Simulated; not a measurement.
# How fast states decay through RbLiSiSnS4

Wanted: the relaxed cell of RbLiSiSnS4, its band edges and its decay constants. It is built by putting Rb for part of the Li in the Li2SiSnS4 structure of space group I-42m, with the volume rescaled by atomic radii. The parent structure comes from the Materials Project.

Calculated with an electronic-structure code; r2SCAN DFT, plane waves, PAW files, in the first sound run; inputs show where later runs differ.

The structure was built from a prototype and need not be the compound's stable phase.

### 1. The starting structure

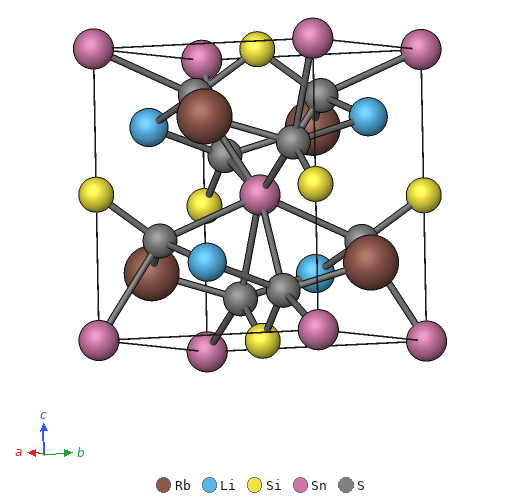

Start, viewed slightly off an axis; rubidium brown, lithium blue, silicon yellow, tin pink, sulfur grey. This picture shows the conventional cell, with its axes. Some periodic images of atoms are drawn too.

### 2. Relaxing the new crystal

The substituted atoms don't fit the parent's cell, so cell and atoms relax together. A small smearing keeps the run stable in case the gap closes on the way.

input.yaml

```yaml
crystal:
  lattice:
    - [-3.4582516598, 3.4582516598, 4.1308123209]
    - [3.4582516598, -3.4582516598, 4.1308123209]
    - [3.4582516598, 3.4582516598, -4.1308123209]
  atoms:
    - { symbol: Rb, position: [0.25, 0.75, 0.5] }
    - { symbol: Li, position: [0.75, 0.25, 0.5] }
    - { symbol: Si, position: [0.5, 0.5, 0.0] }
    - { symbol: Sn, position: [0.0, 0.0, 0.0] }
    - { symbol: S, position: [0.466311, 0.466311, 0.616017] }
    - { symbol: S, position: [0.533689, 0.149706, 0.0] }
    - { symbol: S, position: [0.149706, 0.533689, 0.0] }
    - { symbol: S, position: [0.850294, 0.850294, 0.383983] }
kpoints:
  mp_grid: { grid: [4, 4, 4] }
scf:
  occupations: { method: gaussian, width: 0.03 }
hamiltonian:
  xc: r2scan
output:
  forces: true
  stress: true
relax:
  f_tol: 0.02
  max_steps: 60
  cell: {}
```

Run with:

```
> dft run input.yaml --threads 2 --pin off --max-ram 4096MiB --backend cpu --events-out ev --progress --plain --runs-dir out
```

Numbers of over 12 decimals in the logs are rounded to 6 here.

Log:

```text
Engine: dft, x86_64-unknown-linux-gnu
Pseudopotentials: kind: paw
Pseudopotential: Rb, paw, valence charge 9, recommended cutoff 500 eV (meta_gga), Rb.paw
Pseudopotential: Li, paw, valence charge 3, recommended cutoff 500 eV (meta_gga), Li.paw
Pseudopotential: Si, paw, valence charge 4, recommended cutoff 500 eV (meta_gga), Si.paw
Pseudopotential: Sn, paw, valence charge 14, recommended cutoff 500 eV (meta_gga), Sn.paw
Pseudopotential: S, paw, valence charge 6, recommended cutoff 500 eV (meta_gga), S.paw
Functional definition: r2SCAN
  parameter k0 = 0.174
  parameter k1 = 0.065
  parameter a1 = 4.9479
  exchange = r2scan_x(k0 = k0, k1 = k1, a1 = a1)
  correlation = r2scan_c
Crystal: 8 atoms, lattice volume = 197.610 Å³
Basis set: ecut = 500 eV, 5015 PW (Γ), exchange–correlation on 192×192×192 points (64 copies of the dense FFT grid, shifted against one another)
Bands: 35, of which v1, the nominal top of the filled ones, is band 27 counted from 1 (26 counted from 0)
Symmetry: 4 space group operations
Space group: I-4 (ITA 82), of the structure as read, at distance tolerance 5.8e-5 Å
k-points: 14 of 64 (time reversal used)
Non-local potential: Rb, projectors of the file, l = 0: 3, l = 1: 2, l = 2: 2
Non-local potential: Li, projectors of the file, l = 0: 3, l = 1: 2, l = 2: 1
Non-local potential: Si, projectors of the file, l = 0: 2, l = 1: 2, l = 2: 2
Non-local potential: Sn, projectors of the file, l = 0: 2, l = 1: 2, l = 2: 2, l = 3: 2
Non-local potential: S, projectors of the file, l = 0: 2, l = 1: 2, l = 2: 2
PAW form: soft (Blöchl's): semilocal exchange-correlation on the pseudo side does not see the compensation charge
PAW frozen core: Rb, regenerated for the run's functional (the file was generated under x = pbe(κ = 0.804, μ = 0.219515), c = pbe(β = 0.066725))
PAW frozen core: Si, regenerated for the run's functional (the file was generated under x = pbe(κ = 0.804, μ = 0.219515), c = pbe(β = 0.066725))
PAW frozen core: Sn, regenerated for the run's functional (the file was generated under x = pbe(κ = 0.804, μ = 0.219515), c = pbe(β = 0.066725))
PAW frozen core: S, regenerated for the run's functional (the file was generated under x = pbe(κ = 0.804, μ = 0.219515), c = pbe(β = 0.066725))
PAW one-centre angular grid: Rb, 302 points (default); XC on 160 Gauss nodes
PAW one-centre angular grid: Li, 302 points (default); XC on 327 of its mesh's 2665 points in the sphere
PAW one-centre angular grid: Si, 302 points (default); XC on 160 Gauss nodes
PAW one-centre angular grid: Sn, 590 points (default); XC on 249 of its mesh's 2787 points in the sphere
PAW one-centre angular grid: S, 302 points (default); XC on 160 Gauss nodes
Initial density: superposition of atomic densities (neutral atoms: chi_scale 0, normalization atom), corrected by the library's trained network
Initial wavefunctions: pseudopotential atomic-orbital guess
Functional: x = r2scan, c = r2scan; τ floored in thin density (d = 2e-4 eV/Å³)
SCF iter   1: F=—  HF=-13787.967478 eV  |F-HF|=—  |Δ(HF+E_count)|=         —  Δρ=4.61e-3  dr2=3.38e-2  dr2_τ=3.88e-2  ethr=1.77e-3  ⟨swp⟩=8.0  Hψ=2462  notcnv=0  defer=3
preconditioner: auto → Resta (q_TF=auto, 2.198 Å⁻¹)  ε∞=4.0  [insulator: Δε(μ)=1.771 eV  Ē_g=9.655 eV  σ=0.030 eV  W_gap=1.00  n_scr=42 (ndim 8)  ℏωp=16.7 eV  f_vac=0.015  D(μ)=0.00/eV (n_scr^D=0)  ε∞_Penn≈4.0]
SCF iter   2: F=—  HF=-13788.056659 eV  |F-HF|=—  |Δ(HF+E_count)|=   8.92e-2  Δρ=2.68e-3  dr2=1.12e-2  dr2_τ=2.28e-4  ethr=6.26e-5  ⟨swp⟩=2.1  Hψ=1043  notcnv=0  defer=50
SCF iter   3: F=—  HF=-13788.055788 eV  |F-HF|=—  |Δ(HF+E_count)|=   8.71e-4  Δρ=3.33e-4  dr2=2.04e-4  dr2_τ=2.48e-5  ethr=2.08e-5  ⟨swp⟩=2.1  Hψ=686  notcnv=0  defer=36
automatic band count: iteration 3 solves 34 bands in place of 35: the levels show a gap, and the empty bands left out lie too high to hold charge; the band table lists the bands solved (type scf.n_extra_bands for more)
SCF iter   4: F=—  HF=-13788.055892 eV  |F-HF|=—  |Δ(HF+E_count)|=   1.03e-4  Δρ=1.13e-4  dr2=2.32e-5  dr2_τ=1.48e-6  ethr=3.78e-7  ⟨swp⟩=2.0  Hψ=790  notcnv=0  defer=36
SCF iter   5: F=—  HF=-13788.055836 eV  |F-HF|=—  |Δ(HF+E_count)|=   5.52e-5  Δρ=2.70e-5  dr2=1.53e-6  dr2_τ=8.25e-8  ethr=4.29e-8  ⟨swp⟩=2.6  Hψ=779  notcnv=0  defer=36
SCF iter   6: F=—  HF=-13788.055838 eV  |F-HF|=—  |Δ(HF+E_count)|=   1.68e-6  Δρ=6.74e-6  dr2=1.16e-7  dr2_τ=3.14e-9  ethr=2.83e-9  ⟨swp⟩=2.0  Hψ=800  notcnv=0  defer=36
SCF iter   7: F=-13788.055838 eV  HF=-13788.055838 eV  |F-HF|=1.40e-9  |Δ(HF+E_count)|=   8.00e-8  Δρ=1.23e-6  dr2=4.56e-9  dr2_τ=3.51e-10  ethr=1.85e-10  ⟨swp⟩=4.3  Hψ=1572  notcnv=0
SCF 1 converged in 7 iterations: F = -13788.055838 eV  dr2 = 4.56e-9
  greatest PAW one-centre occupation: 0.999 electrons in one spin orbital (limit 2), on the Li atom at site 1 (counted from 0), in its partial waves of l = 0
relax step   1: F+E_penalty+E_count = -13788.05583818 eV  Δ(F+E_penalty+E_count) = +0.000e0 eV  max|allowed force component| = 3.392e0 eV/Å  Δτ_max = 0.0000 Å  P = +0.217 GPa  Ω = 197.610 Å³  (7 SCF iters, dr2 threshold 1.00e-7 eV, accepted)
Crystal: 8 atoms, lattice volume = 199.895 Å³
Basis set: ecut = 500 eV, 5067 PW (Γ), exchange–correlation on 192×192×192 points (64 copies of the dense FFT grid, shifted against one another)
Initial density: handed on by an earlier stage of this run
Initial wavefunctions: those handed on with the density
iter 1 solved again at ethr=3.50e-4 eV; its pass at ethr=3.10e-3 eV (dr2=1.89e-1 eV) is discarded
SCF iter   1: F=—  HF=-13790.114194 eV  |F-HF|=—  |Δ(HF+E_count)|=         —  Δρ=9.32e-3  dr2=1.99e-1  dr2_τ=5.65e-1  ethr=3.50e-4  ⟨swp⟩=1.1  Hψ=2489  notcnv=0
automatic band count: iteration 1 solves 31 bands in place of 35: the levels show a gap, and the empty bands left out lie too high to hold charge; the band table lists the bands solved (type scf.n_extra_bands for more)
preconditioner: auto → Resta (q_TF=auto, 2.194 Å⁻¹)  ε∞=4.9  [insulator: Δε(μ)=1.912 eV  Ē_g=8.426 eV  σ=0.030 eV  W_gap=1.00  n_scr=42 (ndim 8)  ℏωp=16.6 eV  f_vac=0.009  D(μ)=0.00/eV (n_scr^D=0)  ε∞_Penn≈4.9]
SCF iter   2: F=—  HF=-13790.215838 eV  |F-HF|=—  |Δ(HF+E_count)|=   1.02e-1  Δρ=5.05e-3  dr2=3.78e-2  dr2_τ=9.12e-4  ethr=3.50e-4  ⟨swp⟩=3.0  Hψ=793  notcnv=0
SCF iter   3: F=—  HF=-13790.215150 eV  |F-HF|=—  |Δ(HF+E_count)|=   6.88e-4  Δρ=1.19e-3  dr2=4.26e-3  dr2_τ=8.54e-5  ethr=7.00e-5  ⟨swp⟩=2.6  Hψ=650  notcnv=0
SCF iter   4: F=—  HF=-13790.215398 eV  |F-HF|=—  |Δ(HF+E_count)|=   2.48e-4  Δρ=2.96e-4  dr2=3.93e-4  dr2_τ=1.08e-5  ethr=7.89e-6  ⟨swp⟩=2.2  Hψ=609  notcnv=0
[...]
SCF iter   1: F=—  HF=-13791.110753 eV  |F-HF|=—  |Δ(HF+E_count)|=         —  Δρ=8.29e-3  dr2=1.35e-1  dr2_τ=4.08e-1  ethr=2.41e-4  ⟨swp⟩=1.8  Hψ=2556  notcnv=0
automatic band count: iteration 1 solves 31 bands in place of 35: the levels show a gap, and the empty bands left out lie too high to hold charge; the band table lists the bands solved (type scf.n_extra_bands for more)
preconditioner: auto → Resta (q_TF=auto, 2.213 Å⁻¹)  ε∞=4.7  [insulator: Δε(μ)=2.049 eV  Ē_g=8.815 eV  σ=0.030 eV  W_gap=1.00  n_scr=42 (ndim 8)  ℏωp=17.0 eV  f_vac=0.000  D(μ)=0.00/eV (n_scr^D=0)  ε∞_Penn≈4.7]
SCF iter   2: F=—  HF=-13791.051917 eV  |F-HF|=—  |Δ(HF+E_count)|=   5.88e-2  Δρ=4.70e-3  dr2=3.57e-2  dr2_τ=5.27e-4  ethr=2.41e-4  ⟨swp⟩=3.1  Hψ=794  notcnv=0
SCF iter   3: F=—  HF=-13791.050900 eV  |F-HF|=—  |Δ(HF+E_count)|=   1.02e-3  Δρ=8.04e-4  dr2=2.29e-3  dr2_τ=8.04e-5  ethr=6.61e-5  ⟨swp⟩=3.0  Hψ=650  notcnv=0
SCF iter   4: F=—  HF=-13791.051554 eV  |F-HF|=—  |Δ(HF+E_count)|=   6.54e-4  Δρ=2.84e-4  dr2=3.04e-4  dr2_τ=5.95e-6  ethr=4.25e-6  ⟨swp⟩=2.0  Hψ=624  notcnv=0
SCF iter   5: F=—  HF=-13791.051578 eV  |F-HF|=—  |Δ(HF+E_count)|=   2.42e-5  Δρ=1.03e-4  dr2=3.32e-5  dr2_τ=1.41e-6  ethr=5.62e-7  ⟨swp⟩=2.0  Hψ=696  notcnv=0
SCF iter   6: F=—  HF=-13791.051583 eV  |F-HF|=—  |Δ(HF+E_count)|=   4.42e-6  Δρ=2.40e-5  dr2=1.63e-6  dr2_τ=9.10e-8  ethr=6.16e-8  ⟨swp⟩=2.4  Hψ=748  notcnv=0
SCF iter   7: F=-13791.051583 eV  HF=-13791.051583 eV  |F-HF|=3.55e-8  |Δ(HF+E_count)|=   5.40e-7  Δρ=6.32e-6  dr2=1.08e-7  dr2_τ=3.58e-9  ethr=1.48e-9  ⟨swp⟩=5.0  Hψ=1775  notcnv=0
SCF 3 converged in 7 iterations: F = -13791.051583 eV  dr2 = 1.08e-7
relax step   3: F+E_penalty+E_count = -13791.05158320 eV  Δ(F+E_penalty+E_count) = -8.362e-1 eV  max|allowed force component| = 3.896e-1 eV/Å  Δτ_max = 0.1631 Å  P = +0.533 GPa  Ω = 189.767 Å³  energy of the carried Pulay correction = +8.191e-4 eV  (7 SCF iters, dr2 threshold 8.00e-7 eV, accepted)
[...]
relax step   4: F+E_penalty+E_count = -13791.36352238 eV  Δ(F+E_penalty+E_count) = -3.119e-1 eV  max|allowed force component| = 1.965e-1 eV/Å  Δτ_max = 0.1116 Å  P = +1.510 GPa  Ω = 186.598 Å³  energy of the carried Pulay correction = +1.160e-3 eV  (6 SCF iters, dr2 threshold 8.00e-7 eV, accepted)
[...]
relax step   5: F+E_penalty+E_count = -13791.59521655 eV  Δ(F+E_penalty+E_count) = -2.317e-1 eV  max|allowed force component| = 1.671e-1 eV/Å  Δτ_max = 0.1253 Å  P = +1.989 GPa  Ω = 189.356 Å³  energy of the carried Pulay correction = +8.630e-4 eV  (7 SCF iters, dr2 threshold 8.00e-7 eV, accepted)
[...]
relax step   6: F+E_penalty+E_count = -13791.64672337 eV  Δ(F+E_penalty+E_count) = -5.151e-2 eV  max|allowed force component| = 5.563e-2 eV/Å  Δτ_max = 0.0244 Å  P = +0.148 GPa  Ω = 197.823 Å³  energy of the carried Pulay correction = -2.177e-5 eV  (6 SCF iters, dr2 threshold 8.00e-7 eV, accepted)
[...]
relax step   7: F+E_penalty+E_count = -13791.64748109 eV  Δ(F+E_penalty+E_count) = -7.577e-4 eV  max|allowed force component| = 1.286e-2 eV/Å  Δτ_max = 0.0071 Å  P = +0.005 GPa  Ω = 198.281 Å³  energy of the carried Pulay correction = -6.854e-5 eV  (5 SCF iters, dr2 threshold 1.93e-7 eV, accepted)
Initial wavefunctions: pseudopotential atomic-orbital guess (no wavefunctions were taken with the density)
iter 1 solved again at ethr=1.11e-6 eV; its pass at ethr=3.10e-3 eV (dr2=5.97e-4 eV) is discarded
SCF iter   1: F=—  HF=-13791.648598 eV  |F-HF|=—  |Δ(HF+E_count)|=         —  Δρ=1.59e-4  dr2=3.87e-6  dr2_τ=2.51e-5  ethr=1.11e-6  ⟨swp⟩=3.0  Hψ=4030  notcnv=0
preconditioner: auto → Resta (q_TF=auto, 2.197 Å⁻¹)  ε∞=3.5  [insulator: Δε(μ)=2.388 eV  Ē_g=10.487 eV  σ=0.030 eV  W_gap=1.00  n_scr=42 (ndim 8)  ℏωp=16.7 eV  f_vac=0.006  D(μ)=0.00/eV (n_scr^D=0)  ε∞_Penn≈3.5]
SCF iter   2: F=—  HF=-13791.648633 eV  |F-HF|=—  |Δ(HF+E_count)|=   3.54e-5  Δρ=8.26e-5  dr2=1.06e-6  dr2_τ=2.70e-6  ethr=7.16e-9  ⟨swp⟩=2.0  Hψ=868  notcnv=0
SCF iter   3: F=—  HF=-13791.648661 eV  |F-HF|=—  |Δ(HF+E_count)|=   2.81e-5  Δρ=5.72e-6  dr2=2.97e-8  dr2_τ=8.91e-9  ethr=1.95e-9  ⟨swp⟩=2.0  Hψ=868  notcnv=0
SCF iter   4: F=—  HF=-13791.648661 eV  |F-HF|=—  |Δ(HF+E_count)|=   4.09e-8  Δρ=1.50e-6  dr2=1.80e-9  dr2_τ=2.83e-10  ethr=5.50e-11  ⟨swp⟩=2.0  Hψ=854  notcnv=0
SCF iter   5: F=-13791.648661 eV  HF=-13791.648661 eV  |F-HF|=6.37e-11  |Δ(HF+E_count)|=   4.17e-9  Δρ=1.88e-7  dr2=5.80e-11  dr2_τ=1.23e-11  ethr=1.00e-12  ⟨swp⟩=4.0  Hψ=2334  notcnv=0
SCF 8 converged in 5 iterations: F = -13791.648661 eV  dr2 = 5.80e-11
relax step   8: F+E_penalty+E_count = -13791.64866117 eV  Δ(F+E_penalty+E_count) = -1.180e-3 eV  max|allowed force component| = 1.272e-2 eV/Å  Δτ_max = 0.0000 Å  P = +0.005 GPa  Ω = 198.281 Å³  stress off target by 3.75e-2 GPa  SCF on the basis re-selected at this cell (its energy is not comparable with the rows above)  (5 SCF iters)
basis re-selected at this cell: Δ(F+E_penalty+E_count) = -1.180e-3 eV, ΔP = -0.000 GPa vs the last step (what re-selecting the basis moved, of the pressure what is left beyond the Pulay correction that the steps carried, after the strain that the cell walked since its last selection, with what the two solves' SCF thresholds leave and, on support functions, any second-order correction that the steps lacked; it is no m [...]
SCF converged after 5 iterations
Free energy (F): -13791.648661 eV
Harris-Foulkes:  -13791.648661 eV  (|F-HF|=6.37e-11)
Internal energy: -13791.648661 eV  (E = F + TS)
E sigma→0 (E₀):  -13791.648661 eV
Fermi energy:    5.532542 eV
--- Per-component energies (eV) ---
  E_band       = -363.668047
  E_kinetic    = 870.480030
  E_local      = -2463.627672  (includes V_loc(G=0)·N_el)
  E_nonlocal   = 241.729746
  E_hartree    = 1042.792181
  E_xc         = -931.663804
  E_vxc        = -702.812602  (∫ρ·V_xc dr)
  E_paw        = -9767.756154  (= ΣΔE_a)
  E_vpaw       = -431.228286  (= ΣTr[D̂ρ^β])
  E_aug_tail   = -0.000096  (compensation charges beyond the density's cutoff)
  E_vtau       = 36.206424  (kinetic-family band-sum trace: ∫τ·v_τ [+ j·A + Jᵃ·Aᵃ] dr)
  E_ewald      = -2783.675785
  E_core_change = 0.072892  (= ΣΔE_core)
  E_smearing   = -0.000000  (= −TS)
  E_closure    = 0.000000  (closes the sum)
  Σ components = -13791.648661   (vs F -13791.648661, Δ=0.00e0)
--- Forces (eV/Å), atoms counted from 1 ---
  atom   1  Rb     0.00000000     0.00000000     0.00000000
  atom   2  Li    -0.00000000     0.00000000     0.00000000
  atom   3  Si    -0.00000000     0.00000000     0.00000000
  atom   4  Sn    -0.00000000     0.00000000     0.00000000
  atom   5  S      0.01271801    -0.00455250    -0.00030967
  atom   6  S     -0.00455250    -0.01271801     0.00030967
  atom   7  S      0.00455250     0.01271801     0.00030967
  atom   8  S     -0.01271801     0.00455250    -0.00030967
  max |Σ_I F_I| component: 5.38e-17 eV/Å
--- Stress (GPa, compression-positive) ---
       -0.011682      -0.000000      -0.000000
        0.000000      -0.011682      -0.000000
       -0.000000      -0.000000       0.037457
  P = ⅓ Tr σ = 0.0047 GPa (0.047 kbar)
--- Relaxed structure (7 steps of the walk, 7 accepted, 1 SCFs on fresh bases) ---
  F+E_penalty+E_count = -13791.64866117 eV   max|allowed force component| = 1.272e-2 eV/Å   (the final SCF, on the basis selected at the relaxed cell)
  cell:  # Å, volume = 198.2805 Å³
    - [-3.760737, 3.760737, 3.504888]
    - [3.760737, -3.760737, 3.504888]
    - [3.760737, 3.760737, -3.504888]
  atoms:
    - { symbol: Rb, position: [0.250000, 0.75, 0.5] }
    - { symbol: Li, position: [0.75, 0.250000, 0.5] }
    - { symbol: Si, position: [0.500000, 0.500000, 6.885009678183843e-19] }
    - { symbol: Sn, position: [2.71451323861237e-19, 8.369969427486958e-19, 6.885009678183831e-19] }
    - { symbol: S, position: [0.552800, 0.476230, 0.680154] }
    - { symbol: S, position: [0.523770, 0.203924, 0.076570] }
    - { symbol: S, position: [0.127354, 0.447200, -0.076570] }
    - { symbol: S, position: [0.796076, 0.872646, 0.319846] }
```

Elapsed: 22 s, on 2 threads of AMD EPYC 9R45, shared host; peak memory 0.98 GiB.

Step by step:

```csv
step,energy less that of the first step (eV),largest force component (eV/Å),pressure (GPa),volume (Å³)
1,0.0000,3.3920,0.22,197.61
2,-2.1596,1.5564,-1.81,199.90
3,-2.9957,0.3896,0.53,189.77
4,-3.3077,0.1965,1.51,186.60
5,-3.5394,0.1671,1.99,189.36
6,-3.5909,0.0556,0.15,197.82
7,-3.5916,0.0129,0.00,198.28
8*,-3.5928,0.0127,0.00,198.28
```

Relaxation steps marked * repeat the geometry before them on a plane-wave basis chosen anew for their cell, so energy and pressure can jump there.

The run keeps the 4 symmetry operations that it works with, so distortions that break them were not tested.

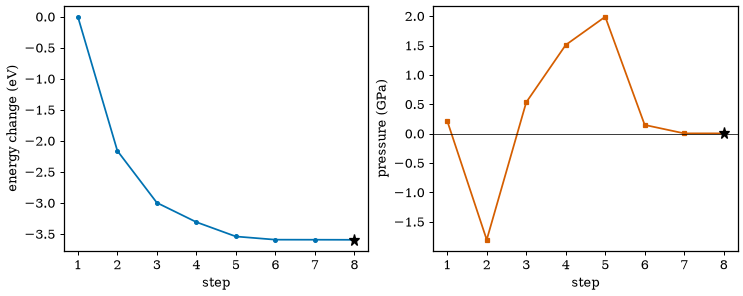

Energy and pressure along the relaxation. Stars mark steps on a basis chosen anew.

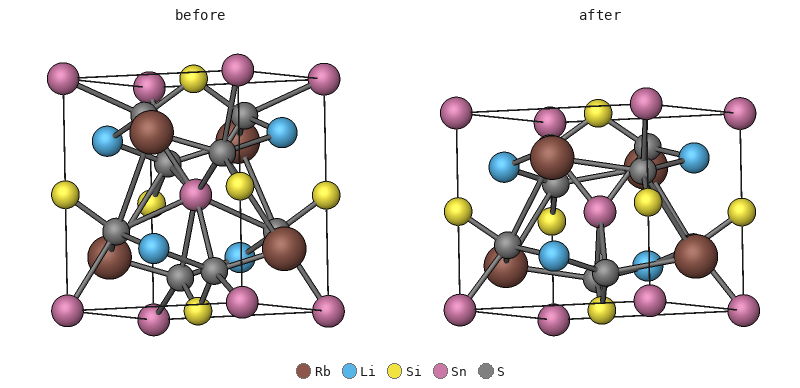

The structure before and after the relaxation, drawn at the same scale. Bonds to atoms that aren't drawn are left out.

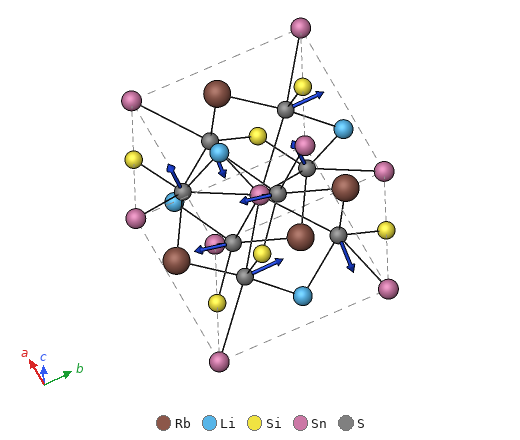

Displacements in the relaxation, exaggerated, measured against the changing cell; the longest in the cell stands for 0.54 Å. Some periodic images of atoms are drawn too.

```csv
cell as run,before,after,change
a (Å),6.402,6.369,-0.5 %
b (Å),6.402,6.369,-0.5 %
c (Å),6.402,6.369,-0.5 %
α (°),114.61,107.63,-6.1 %
β (°),114.61,107.63,-6.1 %
γ (°),99.63,113.23,+13.7 %
volume (Å³/atom),24.70,24.79,+0.3 %
```

The atoms that moved most (Å, as changes of fractional coordinates times the final cell):

```csv
atom,dx,dy,dz,length
S7,-0.529,-0.047,-0.113,0.543
S6,0.529,0.047,-0.113,0.543
S5,-0.047,0.529,0.113,0.543
S8,0.047,-0.529,0.113,0.543
```

This step gave:

| Property | Result |
| --- | --- |
| free energy | -13791.6487 eV |
| Fermi energy | 5.533 eV |
| pressure | 0.004698 GPa |

The largest force component on a free atom ends at 0.013 eV/Å.

(Part 1 of 3 ends here.)

[Logs are printed without paths, hosts, clocks, repeated set-up lines and the standing remarks that a program may print on its own settings, such as how far it seeks lower states.]

[Hosts, paths, dates, database ids (printed as entryN), source tags and the programs' standing remarks are cut or masked in the printed files.]
